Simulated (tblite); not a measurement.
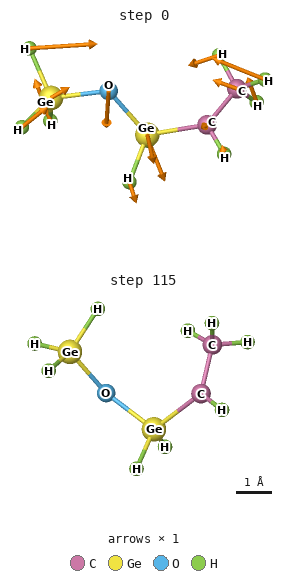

The structure of C2H9Ge2O (multiplicity 2) before (top) and after (bottom) a relaxation, at one scale. The orange arrows give the displacements, at their true length.

A ball-and-stick model, seen at a tilt.

The calculation used tblite 0.8.0, GFN2-xTB geometry optimisation, gas phase. 

Question: Summarise the run.

Answer: After 115 geometry steps the energy has fallen by 0.513 eV. The atom that moves furthest after the best rigid fit is an H atom (2.02 Å). By element the largest moves are H 2.02 Å, O 1.63 Å, Ge 0.93 Å, C 0.76 Å. Some distances before and after: Ge–H 1.556 → 1.505 Å, Ge–H 1.544 → 1.496 Å, Ge–O 1.777 → 1.730 Å, C–H 1.129 → 1.094 Å. Among the angles between lasting bonds that change: Ge–O–Ge 113.9° → 141.3°, O–Ge–H 112.9° → 99.1°, O–Ge–H 111.8° → 103.0°. Among other motions, groups turn about Ge–O by about 140°, Ge–O by about 135°. Cost: 0.7 s on 1 thread of Arm Neoverse V1, with other jobs on the host.
